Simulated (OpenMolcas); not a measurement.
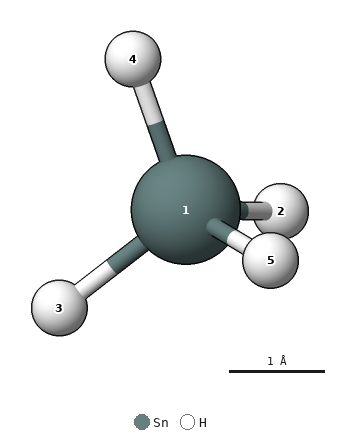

Figure 1. The input geometry (ball-and-stick view, seen at a tilt; atoms are numbered from 1 in the order of the input). Sticks mark near contacts.

## Run report: SnH$_{4}$, energy and gradient calculation (part 1 of 2)

SnH$_{4}$, computed with RI-MP2/def2-QZVPPD, RHF (OpenMolcas 26.06).

The geometry comes from this level: PBE0-D4/def2-TZVP.

### Input
```
&GATEWAY
 BASLIB=$CurrDir
 COORD
 5
 bohr
 Sn     0.00005669     0.00001890     0.00007559
 H      1.55698315    -1.61284345     2.31102167
 H     -2.95479467     0.76235331     1.02638585
 H     -0.22073891    -1.84174598    -2.63142473
 H      1.61849373     2.69217943    -0.70607727
 BASIS=def2-QZVPPD
 GROUP=NoSym
 RICD

&SEWARD

&SCF
 PRORBITALS=0

&MBPT2
 FROZEN=4
 GRDT

&ALASKA
```

Machine: 1 thread of Arm Neoverse V2, 24 GiB of memory available, shared host.

Command:
```bash
export MOLCAS_MEM=1860
pymolcas job.inp > job.log
```

### What the program printed
```
--- Start Module: gateway ---

                                              &GATEWAY

                       available to each process: 1.9 GB of memory, 1 thread

 Basis Set     1 Label: SN.DEF2-QZVPPD
 Basis set is read from library:.
 basistype.tbl is not found

 Basis Set     2 Label: H.DEF2-QZVPPD
 Basis set is read from library:.
 basistype.tbl is not found

++    Symmetry information:
      ---------------------

                    Character Table for C1

                             E
                    a        1  x, y, xy, Rz, z, xz, Ry, yz, Rx, I
--

++    Basis set information:
      ----------------------

      Basis set label: SN.DEF2-QZVPPD....ECP.....

      Electronic valence basis set:
      ------------------
      Associated Effective Charge  22.000000 au
      Associated Actual Charge     50.000000 au
      Nuclear Model: Point charge

      Shell  nPrim  nBasis  Cartesian Spherical Contaminant
         s      18       8        X
         p      14       6        X
         d      12       5                 X
         f       4       4                 X
         g       1       1                 X

      Pseudo Potential specification:
      =======================================

      Number of Core Electrons:  28

      Potential  nTerms
           H       2
         s-H       4
         p-H       6
         d-H       6

      Effective Core Potential specification:
      =======================================

      Basis set label: H.DEF2-QZVPPD.........

      Electronic valence basis set:
      ------------------
      Associated Effective Charge   1.000000 au
      Associated Actual Charge      1.000000 au
      Nuclear Model: Point charge

      Shell  nPrim  nBasis  Cartesian Spherical Contaminant
         s       7       4        X
         p       4       4        X
         d       2       2                 X
         f       1       1                 X
--

++    Molecular structure info:
      -------------------------

                    ************************************************
                    **** Cartesian Coordinates / bohr, angstrom ****
                    ************************************************

     Center  Label                x              y              z                     x              y              z
        1      SN1              0.000057       0.000019       0.000076              0.000030       0.000010       0.000040
        2      H2               1.556983      -1.612843       2.311022              0.823920      -0.853480       1.222940
        3      H3              -2.954795       0.762353       1.026386             -1.563610       0.403420       0.543140
        4      H4              -0.220739      -1.841746      -2.631425             -0.116810      -0.974610      -1.392490
        5      H5               1.618494       2.692179      -0.706077              0.856470       1.424640      -0.373640

                    ***************************************
                    *    InterNuclear Distances / bohr    *
                    ***************************************

               1 SN1           2 H2            3 H3            4 H4            5 H5
    1 SN1      0.000000
    2 H2       3.219599        0.000000
    3 H3       3.219567        5.258135        0.000000
    4 H4       3.219572        5.257420        5.256993        0.000000
    5 H5       3.219584        5.257365        5.257435        5.257967        0.000000

                    *******************************************
                    *    InterNuclear Distances / angstrom    *
                    *******************************************

               1 SN1           2 H2            3 H3            4 H4            5 H5
    1 SN1      0.000000
    2 H2       1.703738        0.000000
    3 H3       1.703722        2.782485        0.000000
    4 H4       1.703724        2.782107        2.781881        0.000000
    5 H5       1.703730        2.782078        2.782115        2.782396        0.000000
--

            Nuclear Potential Energy             28.47396996 au

--- Stop Module: gateway /rc=_RC_ALL_IS_WELL_ ---
--- Module gateway spent 4 seconds ---

--- Start Module: seward ---

                                              &SEWARD

                       available to each process: 1.9 GB of memory, 1 thread

               SEWARD will generate:
                  Multipole Moment integrals up to order  2
                  Kinetic Energy integrals
                  Nuclear Attraction integrals (point charge)
                  One-Electron Hamiltonian integrals modified with ECP contributions
                  Velocity integrals
                  Pseudo Potential integrals
                  Orbital angular momentum around (  0.0001   0.0000   0.0001 )
                  Velocity quadrupole around (  0.0001   0.0000   0.0001 )
                  RI decomposed two-electron repulsion integrals stored Cholesky style
                   - acCD auxiliary basis
                   - CD Threshold:   1.00E-04

                   Integrals are discarded if absolute value <: 1.00E-14
                   Integral cutoff threshold is set to       <: 1.00E-16

            Nuclear Potential Energy             28.47396996 au

      Basis set specifications :
      Symmetry species         a
      Basis functions          220

 Post_2Center_RI
 Detected lin. dependences in the auxiliary basis.
 # of AuxBas before l. d. removal:   1544
 # of AuxBas after  l. d. removal:   1522

--- Stop Module: seward /rc=_RC_ALL_IS_WELL_ ---
--- Module seward spent 9 seconds ---

--- Start Module: scf ---

                                                &SCF

                       available to each process: 1.9 GB of memory, 1 thread

++    Input section:
      --------------

      Header of the integral files:

      Cartesian coordinates in angstrom:
      -----------------------------------------------------
      No.  Label        X            Y            Z
      -----------------------------------------------------
       1   SN1        0.00003000   0.00001000   0.00004000
       2   H2         0.82392000  -0.85348000   1.22294000
       3   H3        -1.56361000   0.40342000   0.54314000
       4   H4        -0.11681000  -0.97461000  -1.39249000
       5   H5         0.85647000   1.42464000  -0.37364000
      -----------------------------------------------------
      Nuclear repulsion energy =   28.47396996
--

++    Orbital specifications:
      -----------------------

      Symmetry species               1
                                     a
      Frozen orbitals                0
      Occupied orbitals             13
      Secondary orbitals           207
      Deleted orbitals               0
      Total number of orbitals     220
      Number of basis functions    220
--

      Molecular charge                           0.000

++    Optimization specifications:
      ----------------------------

      SCF Algorithm: LK-RI/DF
      LK screening threshold:                     4.50E-02
      Local-Exchange (LK) algorithm.
       - the density matrix is decomposed
      The actual AO density is used
      Number of density matrices in core                 5
      Maximum number of NDDO SCF iterations            400
      Maximum number of HF SCF iterations              400
      Threshold for SCF energy change             1.00E-09
      Threshold for density matrix                1.00E-04
      Threshold for Fock matrix                   1.50E-04
      Threshold for linear dependence             1.00E-09
      Threshold at which DIIS is turned on        1.50E-01
      Maximum depth in the DIIS procedure                5
      Maximum depth in the BFGS Hessian update          30
      Threshold at which QNR/C2DIIS is turned on  7.50E-02
      Threshold for Norm(delta) (QNR/C2DIIS)      1.00E-03
      All orbitals punched on: SCFORB
--

      Input vectors read from INPORB
      Orbital file label: *Guess orbitals

++ Convergence information
                                   SCF        iterations: Energy and convergence statistics

Iter     Tot. SCF        One-elec.       Two-elec.     Energy      Max Dij or  Max Fij      DNorm      TNorm      AccCon     Time
         Energy          Energy          Energy        Change      Delta Norm                                                in Sec.
   1  -180.382412730  -391.294407001   182.438024309   0.00E+00    5.67E-01*   1.35E+01*    4.69E+01   1.97E+02   None         1.
   2  -215.558419201  -438.064725554   194.032336390  -3.52E+01*   5.49E-02*   3.97E-01*    6.29E+00   2.00E+02   EDIIS        1.
   3  -215.634126092  -433.494398342   189.386302287  -7.57E-02*   3.21E-02*   3.92E-02*    5.77E+00   1.99E+02   c2DIIS       1.
   4  -215.643718745  -435.757593710   191.639905003  -9.59E-03*   3.12E-02*   1.91E-02*    5.81E+00   2.00E+02   QNRc2DIIS    1.
   5  -215.645670321  -434.681317700   190.561677417  -1.95E-03*   1.07E-02*   9.71E-03*    5.78E+00   1.99E+02   QNRc2DIIS    1.
   6  -215.646386131  -435.054107199   190.933751105  -7.16E-04*   6.93E-04    9.88E-05     5.79E+00   1.99E+02   QNRc2DIIS    1.
   7  -215.646386609  -435.053081781   190.932725210  -4.77E-07*   3.68E-05    2.24E-05     5.79E+00   1.99E+02   QNRc2DIIS    1.
   8  -215.646386615  -435.053637370   190.933280793  -6.32E-09*   1.26E-05    2.43E-06     5.79E+00   1.99E+02   QNRc2DIIS    1.
   9  -215.646386615  -435.053633696   190.933277118  -2.62E-10    8.38E-07    2.47E-07     5.79E+00   1.99E+02   QNRc2DIIS    1.

       Convergence after   9 Iterations
--

 *****************************************************************************************************************************
 *                                             SCF/KS-DFT Program, Final results                                             *
 *                                                       Final Results                                                       *
 *****************************************************************************************************************************

::    Total SCF energy                               -215.6463866153
      One-electron energy                            -435.0536336961
      Two-electron energy                             190.9332771184
      Nuclear repulsion energy                         28.4739699624
      Kinetic energy (interpolated)                    84.9637993798
      Virial theorem                                    2.5380972625
      Total spin, S(S+1)                                0.0000000000
      Total spin, S                                     0.0000000000
      Max non-diagonal density matrix element           0.0000005352
      Max non-diagonal Fock matrix element              0.0000000577

      No orbitals printed

++    Molecular charges:
      ------------------

      Mulliken charges per centre
      ---------------------------

                SN1     H2      H3      H4      H5
      Total   21.3331  1.1667  1.1667  1.1667  1.1667

      N-E      0.6669 -0.1667 -0.1667 -0.1667 -0.1667

      Total electronic charge=   26.000000

      Total            charge=   -0.000000
--

++    Molecular properties:
      ---------------------
```

Timing: the OpenMolcas run behind this (5 atoms in its input) took 3.2 min of wall time on one thread of Arm Neoverse V2. The machine was shared with other jobs.
